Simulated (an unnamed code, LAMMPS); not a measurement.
# Charge trapping in a frame of amorphous poly(vinylidene fluoride) (as short chains C12F10H16) from 300 K (114 atoms), part 2 of 4

Aim: add and remove one electron in a frame of amorphous poly(vinylidene fluoride) (as short chains C12F10H16) from 300 K (114 atoms), with atoms held and relaxed, and read trapping energy and localisation.

unnamed code; Kohn-Sham DFT, revPBE+D3(BJ), PAW (set soft_2), plane waves.

The cell: 36 C, 30 F and 48 H. The network of contacts between molecules at the start is that of the classical potential that made the cell. Only the Γ point is sampled, in a cell whose shortest periodic width is 10 Å.

So far. Step 2 (Single point at the start): The r.m.s. force at the start is 1.0 eV/Å. Step 3 (Relaxation): The relaxation converged after 20 steps, 6.67 eV below its start, with a largest force component of 0.035 eV/Å.

### Step 4. Single point at the relaxed geometry

The electronic structure is read at the final geometry, in a run of its own.

input.yaml reads:

```yaml
crystal:
  lattice:
    - [10.30155, 0.0, 0.0]
    - [0.0, 10.30155, 0.0]
    - [0.0, 0.0, 10.30155]
  atoms:
    - { symbol: C, position: [0.66959, 0.25099, 0.23962] }
    - { symbol: C, position: [0.64855, 0.15775, 0.12638] }
    - { symbol: C, position: [0.58964, 0.02738, 0.16351] }
    - { symbol: F, position: [0.47264, 0.04563, 0.22804] }
    - { symbol: F, position: [0.67027, 0.96621, 0.25473] }
    - { symbol: C, position: [0.56979, 0.94021, 0.04504] }
    [... 102 atom lines left out ...]
    - { symbol: H, position: [0.92805, 0.71985, 0.21398] }
    - { symbol: H, position: [0.03452, 0.51987, 0.9483] }
    - { symbol: H, position: [0.98899, 0.64832, 0.84438] }
    - { symbol: H, position: [0.85361, 0.37794, 0.65657] }
    - { symbol: H, position: [0.92928, 0.53407, 0.64704] }
    - { symbol: H, position: [0.01389, 0.40045, 0.71827] }
kpoints:
  mp_grid: { grid: [1, 1, 1] }
hamiltonian:
  xc: revpbe
  dispersion: d3bj
scf:
  occupations: { method: gaussian, width: 0.05 }
output:
  forces: true
  stress: true
  populations: true
  dos:
    method: { smearing: { sigma: 0.1 } }
    de: 0.1
    projected: { site_lists: { C: [C], F: [F], H: [H] } }
  eigenvalues: true
  write_density: true
  write_potential: true
  volumetric_format: npy
```

The run is started by

```sh
> dft run input.yaml --threads 4 --pin off --max-ram 8192MiB --backend cpu --events-out ev --progress --plain --runs-dir out
```

Numbers of over 12 decimals in the logs are rounded to 6 here.

The log of the run:

```text
[...]
Crystal: 114 atoms, lattice volume = 1093.220 Å³
Basis set: ecut = 420 eV, 21367 PW (Γ), exchange–correlation on 144×144×144 points (8 copies of the dense FFT grid, shifted against one another)
Bands: 315, of which v1, the nominal top of the filled ones, is band 201 counted from 1 (200 counted from 0)
Symmetry: 1 space group operations
[...]
k-points: 1
[...]
SCF iter   1: F=—  HF=-34139.543662 eV  |F-HF|=—  |Δ(HF+E_count)|=         —  Δρ=6.61e-3  dr2=4.23e-1  ethr=1.77e-3  ⟨swp⟩=6.0  Hψ=1238  notcnv=0  defer=79
[...]
SCF iter   9: F=-34139.491469 eV  HF=-34139.491469 eV  |F-HF|=1.95e-8  |Δ(HF+E_count)|=   1.43e-7  Δρ=1.34e-6  dr2=1.97e-8  ethr=2.49e-11  ⟨swp⟩=19.0  Hψ=2698  notcnv=0
SCF 1 converged in 9 iterations: F = -34139.491469 eV  dr2 = 1.97e-8
[...]
SCF converged after 9 iterations
Free energy (F): -34139.491469 eV
[...]
Internal energy: -34139.491469 eV  (E = F + TS)
E sigma→0 (E₀):  -34139.491469 eV
Fermi energy:    2.536408 eV
[...]
--- Forces (eV/Å), atoms counted from 1 ---
  atom   1  C      0.00204351     0.00137821    -0.00041562
  atom   2  C      0.00433392    -0.01566312     0.01211954
  atom   3  C      0.01102647    -0.00802797     0.00765595
  atom   4  F     -0.01167947    -0.00304256     0.01447791
  atom   5  F     -0.01437367     0.01407706    -0.01506093
  atom   6  C      0.00002807    -0.00104106     0.00839239
  atom   7  C      0.00144531     0.00443590    -0.00544209
  atom   8  F      0.00149474    -0.00090489     0.00566058
  atom   9  F     -0.00563646    -0.00509813     0.01816830
  atom  10  C     -0.01226453     0.00119611     0.01826638
  atom  11  C      0.00160536    -0.00604078    -0.01763647
  atom  12  F      0.00286038     0.01160943     0.00643396
  atom  13  F     -0.00905242    -0.00378882     0.01533518
  atom  14  C     -0.00580525     0.01824588    -0.00095709
[...]
atom 113  H     -0.00262337    -0.00141570     0.00046939
  atom 114  H     -0.00213876     0.00101726     0.00398137
  max |Σ_I F_I| component: 8.96e-5 eV/Å
--- Stress (GPa, compression-positive) ---
        1.389854      -0.034357       0.077765
       -0.034358       1.058790       0.029782
        0.077764       0.029782       0.644695
  P = ⅓ Tr σ = 1.0311 GPa (10.311 kbar)
--- Band table (eV) ---
[...]
--- Löwdin populations: 114 sites ---
  site symbol       q [e]
     0      C      4.4471
     1      C      4.2731
     2      C      3.3810
[...]
113      H      0.8012
  spilling = 0.009991 (of n_electrons = 402.000000)
```

The job ended after 13 s (4 threads of Intel Xeon Platinum 8259CL at 2.50GHz (Skylake/Cascade Lake), shared host; peak memory 1.3 GiB).

Read from the output:

```
free energy                                      : -34139.4915 eV
free energy per atom                             : -299.4692 eV/atom
SCF cycles                                       : 9
pressure                                         : 1.031 GPa
r.m.s. force component                           : 0.00683 eV/Å
longest force                                    : 0.03699 eV/Å
Fermi energy                                     : 2.536 eV
gap (highest filled to lowest empty level) : 6.803 eV
spilling of the projection                       : 0.009991
```

Löwdin charges by element (they lack the spilled electrons, 0.035 e an atom on average):

```tsv
element	coordination	atoms	mean charge (e)	spread	least	most
C	all	36	0.0548	0.487	-0.479	0.639
F	all	30	-0.271	0.008	-0.288	-0.254
H	all	48	0.212	0.0168	0.172	0.239
```

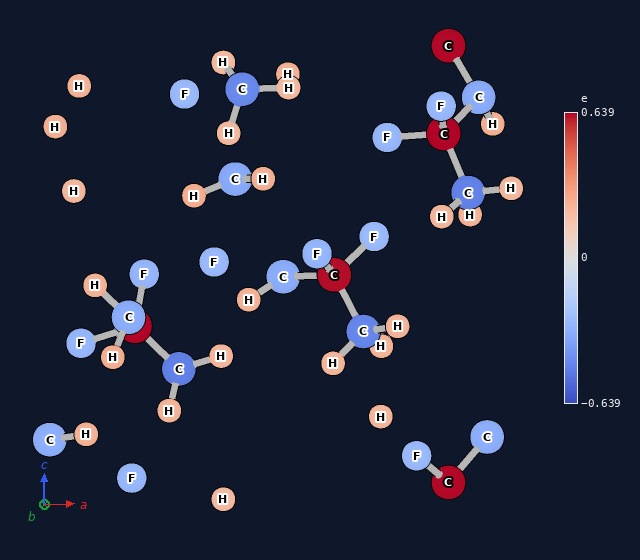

Atoms coloured by Löwdin charge. Drawn is a slice 4 Å thick, seen along the normal of the ac plane. Bonds to atoms that aren't drawn are left out.

States in the cell by windows of 1 eV, zero at the Fermi level; the larger projections on atomic orbitals stand beside the total:

```tsv
from (eV)	to (eV)	total	F p	C p	H s	C s
-14	-13	5.6	1.1	1.3	0.6	2.0
-13	-12	6.7	1.7	1.6	0.8	2.0
-12	-11	22.1	8.7	4.2	2.8	4.2
-11	-10	5.2	2.6	1.5	0.4	0.3
-10	-9	40.5	21.1	15.0	1.3	0.5
-9	-8	25.1	10.6	10.9	2.2	0.9
-8	-7	28.2	12.3	10.5	4.2	0.9
-7	-6	39.4	19.9	12.5	6.3	0.3
-6	-5	81.5	55.2	16.9	8.0	0.7
-5	-4	39.0	19.9	12.9	5.3	0.5
-4	-3	12.7	6.1	6.0	0.4	0.1
-3	3	0.0	0.0	0.0	0.0	0.0
3	4	2.1	0.1	0.5	0.8	0.3
4	5	23.6	2.1	8.6	6.8	1.5
```

Between -26 and -14 eV lie 59 more states.

The stored curve holds about 365 of the 402 electrons; the rest, give or take the few that broadening carries across the Fermi level, lie in deeper levels below its range.

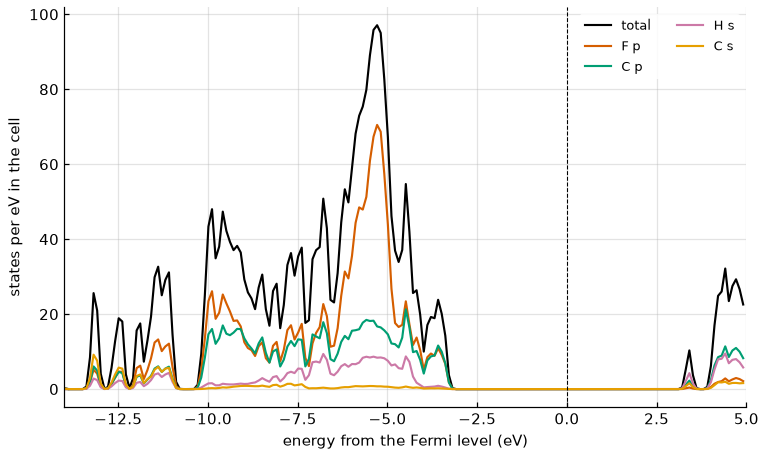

Total and projected density of states, with the broadening of the input.

The levels nearest the highest filled one (over half full), pooled over k-points and spins:

```tsv
level less the highest filled one (eV)	occupation
-0.453	2
-0.417	2
-0.241	2
-0.209	2
-0.0954	2
0	2
6.80	0
7.50	0
7.62	0
7.64	0
7.78	0
7.81	0
```

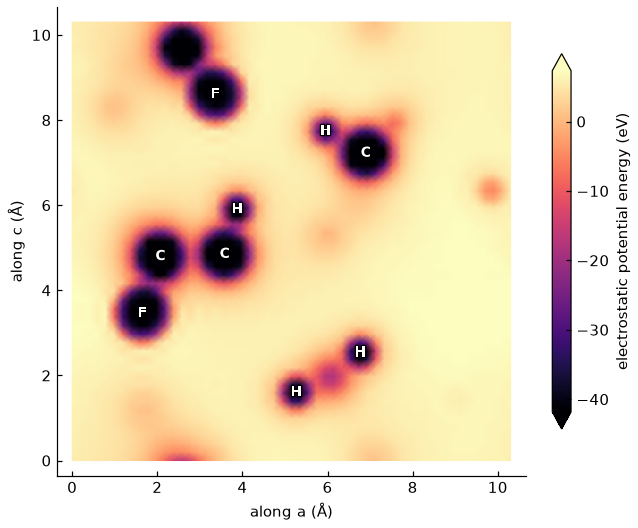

Electrostatic potential energy in the ac plane at fractional y = 0.254, with atoms of C and H and F within 0.2 Å of it. With pseudopotentials it is smooth inside the atoms' cores, unlike the true potential. The map starts off the cell's origin, so that atoms lie inside it.

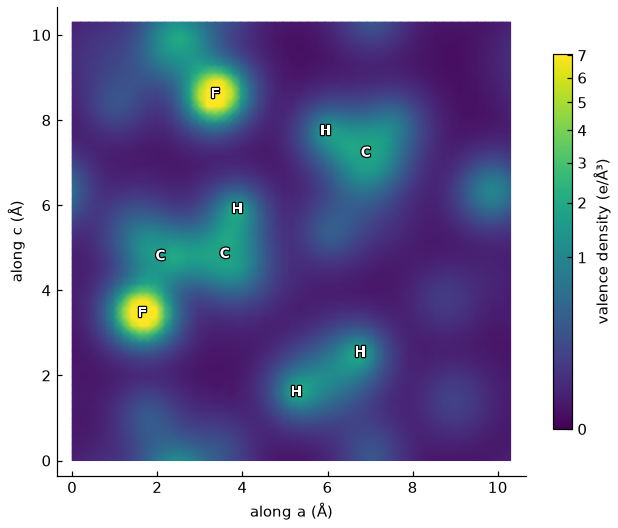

Valence density in the ac plane at fractional y = 0.254, with atoms of C and H and F within 0.2 Å of it. It is the smooth field of the valence electrons, not physical close to the nuclei. The map starts off the cell's origin, so that atoms lie inside it. The colour scale is stretched toward low values.

Between filled and empty levels lie 6.80 eV (at Γ alone); a semilocal functional tends to put such gaps too low. In a disordered cell it changes from sample to sample, and tail or defect levels can set it. Mean Löwdin charges: C +0.05, F -0.27, H +0.21 e (they miss 1.00 % of the electrons, so they add up to more than the cell's charge).

### Step 5. An extra electron, atoms held

The electron count changes by one with the atoms held: a vertical process, on a uniform background, with spin and a narrow Fermi–Dirac smearing. Its energy against the neutral cell hangs on the program's zero of potential.

input.yaml reads:

```yaml
crystal:
  lattice:
    - [10.30155, 0.0, 0.0]
    - [0.0, 10.30155, 0.0]
    - [0.0, 0.0, 10.30155]
  atoms:
    [... the 114 atom lines of step 4 ...]
total_charge: -1
kpoints:
  mp_grid: { grid: [1, 1, 1] }
hamiltonian:
  xc: revpbe
  dispersion: d3bj
scf:
  occupations: { method: fermi_dirac, width: 0.01 }
  lower_state_search: "off"
output:
  forces: true
  stress: true
  populations: true
  dos:
    method: { smearing: { sigma: 0.15 } }
    de: 0.1
    projected: { site_lists: { C: [C], F: [F], H: [H] } }
  eigenvalues: true
  write_density: true
  write_potential: true
  volumetric_format: npy
magnetization:
  spin_polarized: true
  initial_magnetization: 1
```

The log of the run:

```text
[...]
Crystal: 114 atoms, lattice volume = 1093.220 Å³
Basis set: ecut = 420 eV, 21367 PW (Γ), exchange–correlation on 144×144×144 points (8 copies of the dense FFT grid, shifted against one another)
Bands: 316, of which v1, the nominal top of the filled ones, is band 202 counted from 1 (201 counted from 0)
Symmetry: 1 space group operations
[...]
k-points: 1
[...]
Starting moments: Σ|m| = 1 μB on 114 of 114 sites
[...]
SCF iter   1: F=—  HF=-34181.851600 eV  |F-HF|=—  |Δ(HF+E_count)|=         —  Δρ=6.17e-2 (↑6.16e-2 ↓6.17e-2)  dr2=1.57e2  dr2_m=1.01e-2  M=1.000 μB ∫|m|=1.008 μB  β_m=1.00  ethr=3.10e-3  ⟨swp⟩=6.0  Hψ=2511  notcnv=0  defer=102
[...]
spin=Collinear: Resta preconditioning applied to the charge; magnetization (m = ρ↑ − ρ↓) channel mixes plain (no charge-response kernel on spin).
SCF iter   2: F=—  HF=-34150.399685 eV  |F-HF|=—  |Δ(HF+E_count)|=         —  Δρ=3.94e-2 (↑3.94e-2 ↓3.94e-2)  dr2=5.69e1  dr2_m=7.11e-4  M=0.995 μB ∫|m|=1.029 μB  β_m=0.30  ethr=3.10e-3  ⟨swp⟩=3.0  Hψ=1100  notcnv=0  defer=214
[...]
SCF iter   8: F=—  HF=-34133.574569 eV  |F-HF|=—  |Δ(HF+E_count)|=   8.23e-3  Δρ=2.43e-4 (↑2.23e-4 ↓2.43e-4)  dr2=1.63e-3  dr2_m=1.32e-4  M=0.888 μB ∫|m|=0.928 μB  β_m=0.30  ethr=1.48e-6  ⟨swp⟩=3.5  Hψ=740  notcnv=0  defer=214
[...]
spin-set hold released at iteration 8 (site moments contracting): the magnetisation degrees of freedom join the quasi-Newton model from the next iteration; the mixer history was flushed
SCF iter   9: F=—  HF=-34133.575481 eV  |F-HF|=—  |Δ(HF+E_count)|=   9.12e-4  Δρ=1.68e-4 (↑1.61e-4 ↓1.68e-4)  dr2=9.30e-4  dr2_m=7.93e-5  M=0.871 μB ∫|m|=0.910 μB  β_m=0.65  ethr=4.04e-7  ⟨swp⟩=2.0  Hψ=432  notcnv=0  defer=214
SCF iter  10: F=—  HF=-34133.577675 eV  |F-HF|=—  |Δ(HF+E_count)|=   2.19e-3  Δρ=7.32e-5 (↑7.32e-5 ↓6.17e-5)  dr2=1.77e-4  dr2_m=3.03e-5  M=0.784 μB ∫|m|=0.823 μB  β_m=0.80  ethr=2.31e-7  ⟨swp⟩=3.0  Hψ=783  notcnv=0  defer=214
[...]
SCF iter  16: F=-34133.579705 eV  HF=-34133.579705 eV  |F-HF|=4.61e-8  |Δ(HF+E_count)|=   3.60e-7  Δρ=1.38e-6 (↑1.38e-6 ↓1.38e-6)  dr2=8.16e-8  dr2_m=3.61e-9  M=0.600 μB ∫|m|=0.627 μB  β_m=0.88  ethr=2.48e-11  ⟨swp⟩=18.0  Hψ=5922  notcnv=0
SCF iter  17: F=-34133.579705 eV  HF=-34133.579705 eV  |F-HF|=1.42e-8  |Δ(HF+E_count)|=   9.18e-8  Δρ=4.90e-7 (↑4.90e-7 ↓4.40e-7)  dr2=1.59e-8  dr2_m=2.30e-10  M=0.600 μB ∫|m|=0.626 μB  ethr=2.02e-11  ⟨swp⟩=6.5  Hψ=3414  notcnv=0
SCF 1 converged in 17 iterations: F = -34133.579705 eV  dr2 = 1.59e-8
[...]
SCF converged after 17 iterations
Magnetization: 0.5995 μB (201.7998 up, 201.2002 down)
Absolute magnetization: 0.6269 μB (∫|ρ↑−ρ↓|, with the PAW one-centre terms)
[...]
Per-site moments (μB) at R_I (Å): [(0.00185719, 0.451422), (0.000676145, 0.450931), (0.00228058, 0.573056), (0.000876153, 0.573056), (0.00189299, 0.578979), [...]
Free energy (F): -34133.579705 eV
[...]
Internal energy: -34133.569691 eV  (E = F + TS)
E sigma→0 (E₀):  -34133.574698 eV
Entropy (-TS):   -0.010014 eV (-0.088 meV/atom)
Fermi energy:    5.894827 eV
[...]
Σ components = -34133.579705   (vs F -34133.579705, Δ=0.00e0)
--- Forces (eV/Å), atoms counted from 1 ---
  atom   1  C     -0.01018420    -0.01759674    -0.02660067
  atom   2  C     -0.03133144    -0.12465705     0.05294061
  atom   3  C     -0.02978310     0.07442546    -0.22488046
  atom   4  F     -0.08870589     0.01127758     0.02173829
[...]
atom 114  H      0.07187824    -0.03032617    -0.00332973
  max |Σ_I F_I| component: 1.51e-4 eV/Å
--- Stress (GPa, compression-positive) ---
        1.699230      -0.131826       0.108584
       -0.131827       1.274221       0.084448
        0.108584       0.084448       1.039135
  P = ⅓ Tr σ = 1.3375 GPa (13.375 kbar)
--- Band table (eV) ---
[...]
--- Löwdin populations: 114 sites ---
  site symbol       q [e]    m [muB]
     0      C      4.4621     0.0105
     1      C      4.2792     0.0033
     2      C      3.3921     0.0078
[...]
113      H      0.8108     0.0077
  spilling = 0.010270 (of n_electrons = 403.000000)
```

Run time: 31 s. Hardware: 4 threads; peak memory 2.1 GiB; 2 min of CPU time.

An extra electron, atoms held: the energy stands 5.91 eV above that of the reference, with a moment of 0.60 μB. An odd electron should give 1 μB; this run ended with the carrier shared between both spins.

The levels nearest the highest filled one (over half full), pooled over k-points and spins:

```tsv
level less the highest filled one (eV)	occupation
-6.85	1
-6.81	1
-6.81	1
0	0.8
0.0277	0.2
0.719	0
0.733	0
0.815	0
```

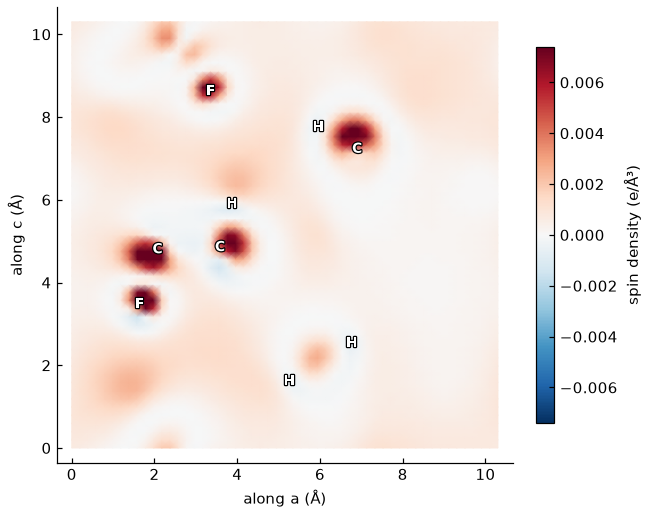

Spin density in the ac plane at fractional y = 0.254, with atoms of C and H and F within 0.2 Å of it. The map starts off the cell's origin, so that atoms lie inside it.

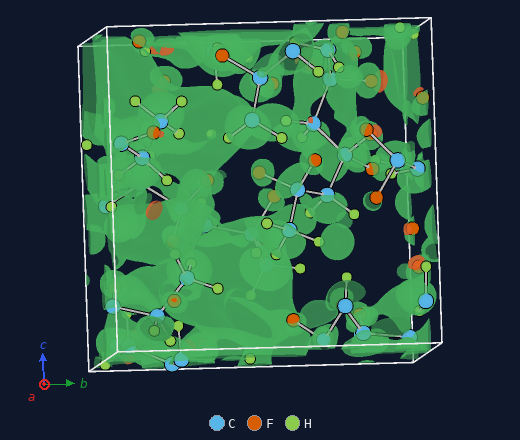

Surfaces of spin density = ±9.8e-4 e/Å³, which hold about 50 % of the integral of its size. The two colours are the two signs. Bonds to atoms that aren't drawn are left out.

### Step 6. An extra electron, atoms relaxed

The atoms now respond to the charge; the energy gained comes from screening by the atoms, from trapping if the charge localises, and from any strain left in the reference.

input.yaml, the sections that differ from step 5:

```yaml
output:
  forces: true
relax:
  f_tol: 0.05
  max_steps: 90
# crystal, total_charge, kpoints, hamiltonian, scf, magnetization: as in step 5
```

The log of the run:

```text
[...]
Crystal: 114 atoms, lattice volume = 1093.220 Å³
Basis set: ecut = 420 eV, 21367 PW (Γ), exchange–correlation on 144×144×144 points (8 copies of the dense FFT grid, shifted against one another)
Bands: 316, of which v1, the nominal top of the filled ones, is band 202 counted from 1 (201 counted from 0)
Symmetry: 1 space group operations
[...]
k-points: 1
[...]
Starting moments: Σ|m| = 1 μB on 114 of 114 sites
[...]
SCF iter   1: F=—  HF=-34181.851600 eV  |F-HF|=—  |Δ(HF+E_count)|=         —  Δρ=6.17e-2 (↑6.16e-2 ↓6.17e-2)  dr2=1.57e2  dr2_m=1.01e-2  M=1.000 μB ∫|m|=1.008 μB  β_m=1.00  ethr=3.10e-3  ⟨swp⟩=6.0  Hψ=2511  notcnv=0  defer=102
[...]
SCF iter   2: F=—  HF=-34150.399689 eV  |F-HF|=—  |Δ(HF+E_count)|=         —  Δρ=3.94e-2 (↑3.94e-2 ↓3.94e-2)  dr2=5.69e1  dr2_m=7.11e-4  M=0.995 μB ∫|m|=1.029 μB  β_m=0.30  ethr=3.10e-3  ⟨swp⟩=3.0  Hψ=1100  notcnv=0  defer=214
[...]
SCF iter   8: F=—  HF=-34133.575622 eV  |F-HF|=—  |Δ(HF+E_count)|=   8.19e-3  Δρ=2.41e-4 (↑2.21e-4 ↓2.41e-4)  dr2=1.63e-3  dr2_m=1.32e-4  M=0.889 μB ∫|m|=0.928 μB  β_m=0.30  ethr=1.48e-6  ⟨swp⟩=3.5  Hψ=740  notcnv=0  defer=214
[...]
SCF iter  10: F=—  HF=-34133.578777 eV  |F-HF|=—  |Δ(HF+E_count)|=   2.23e-3  Δρ=7.28e-5 (↑7.28e-5 ↓5.89e-5)  dr2=1.66e-4  dr2_m=3.05e-5  M=0.783 μB ∫|m|=0.822 μB  β_m=0.82  ethr=2.33e-7  ⟨swp⟩=3.0  Hψ=783  notcnv=0  defer=214
[...]
SCF iter  13: F=-34133.579692 eV  HF=-34133.579685 eV  |F-HF|=6.33e-6  |Δ(HF+E_count)|=   3.30e-5  Δρ=1.55e-5 (↑1.54e-5 ↓1.55e-5)  dr2=4.72e-6  dr2_m=1.59e-6  M=0.634 μB ∫|m|=0.663 μB  β_m=0.94  ethr=6.87e-9  ⟨swp⟩=2.0  Hψ=1547  notcnv=0
SCF iter  14: F=-34133.579703 eV  HF=-34133.579703 eV  |F-HF|=6.27e-8  |Δ(HF+E_count)|=   1.77e-5  Δρ=7.09e-6 (↑6.76e-6 ↓7.09e-6)  dr2=1.27e-6  dr2_m=1.72e-7  M=0.610 μB ∫|m|=0.638 μB  ethr=1.17e-9  ⟨swp⟩=1.0  Hψ=1669  notcnv=0
SCF 1 converged in 14 iterations: F = -34133.579703 eV  dr2 = 1.27e-6
[...]
relax step   1: F+E_penalty+E_count = -34133.57970328 eV  Δ(F+E_penalty+E_count) = +0.000e0 eV  max|allowed force component| = 2.904e-1 eV/Å  Δτ_max = 0.0000 Å  (14 SCF iters, dr2 threshold 6.25e-5 eV, accepted)
[...]
relax step   2: F+E_penalty+E_count = -34133.60342663 eV  Δ(F+E_penalty+E_count) = -2.372e-2 eV  max|allowed force component| = 1.849e-1 eV/Å  Δτ_max = 0.0538 Å  (10 SCF iters, dr2 threshold 5.27e-6 eV, accepted)
[...]
relax step   3: F+E_penalty+E_count = -34133.61338032 eV  Δ(F+E_penalty+E_count) = -9.954e-3 eV  max|allowed force component| = 9.507e-2 eV/Å  Δτ_max = 0.0547 Å  (11 SCF iters, accepted)
[...]
relax step   4: F+E_penalty+E_count = -34133.58959540 eV  Δ(F+E_penalty+E_count) = +2.378e-2 eV  max|allowed force component| = 1.960e-1 eV/Å  Δτ_max = 0.1501 Å  (12 SCF iters, rejected (line search))
[...]
relax step   5: F+E_penalty+E_count = -34133.62005467 eV  Δ(F+E_penalty+E_count) = -6.674e-3 eV  max|allowed force component| = 1.448e-2 eV/Å  Δτ_max = 0.0473 Å  (10 SCF iters, accepted)
[...]
relax step   6: F+E_penalty+E_count = -34133.62326127 eV  Δ(F+E_penalty+E_count) = -3.207e-3 eV  max|allowed force component| = 4.904e-2 eV/Å  Δτ_max = 0.0518 Å  (11 SCF iters, accepted)
SCF converged after 11 iterations
Magnetization: 0.8054 μB (201.9027 up, 201.0973 down)
Absolute magnetization: 0.8433 μB (∫|ρ↑−ρ↓|, with the PAW one-centre terms)
[...]
Per-site moments (μB) at R_I (Å): [(0.0023063, 0.451992), (0.000881615, 0.450993), (0.00300723, 0.573327), (0.00103775, 0.573327), (0.00267421, 0.583550), [...]
Free energy (F): -34133.623261 eV
[...]
Internal energy: -34133.616880 eV  (E = F + TS)
E sigma→0 (E₀):  -34133.620071 eV
Entropy (-TS):   -0.006381 eV (-0.056 meV/atom)
Fermi energy:    5.811482 eV
[...]
Σ components = -34133.623261   (vs F -34133.623261, Δ=0.00e0)
--- Forces (eV/Å), atoms counted from 1 ---
  atom   1  C      0.00275699     0.00228806     0.00112721
  atom   2  C     -0.00876934     0.00433929    -0.00746366
  atom   3  C      0.02051026    -0.02315922     0.03459935
  atom   4  F     -0.00405147     0.00371273    -0.00113737
[...]
atom 114  H     -0.00085548    -0.00080800     0.00036960
  max |Σ_I F_I| component: 1.35e-4 eV/Å
--- Relaxed structure (6 steps of the walk, 5 accepted, 0 SCFs on fresh bases) ---
  F+E_penalty+E_count = -34133.62326127 eV   max|allowed force component| = 4.904e-2 eV/Å
  atoms:
    - { symbol: C, position: [0.666455, 0.254447, 0.232627] }
    - { symbol: C, position: [0.644887, 0.156986, 0.123148] }
    - { symbol: C, position: [0.587335, 0.027668, 0.163897] }
    - { symbol: F, position: [0.470373, 0.046299, 0.228520] }
[...]
- { symbol: H, position: [0.014063, 0.402188, 0.717650] }
```

The job ended after 91 s (4 threads; peak memory 2.1 GiB).

The relaxation converged after 6 steps, 0.0436 eV below its start, with a largest force component of 0.049 eV/Å.

An extra electron, atoms relaxed: the energy stands 5.87 eV above that of the reference, with a moment of 0.81 μB.

[end of part 2 of 4]

[Logs are printed without paths, hosts, clocks, repeated set-up lines and the standing remarks that a program may print on its own settings, such as how far it seeks lower states.]

[Hosts, paths, dates, database ids (printed as entryN), source tags and the programs' standing remarks are cut or masked in the printed files.]
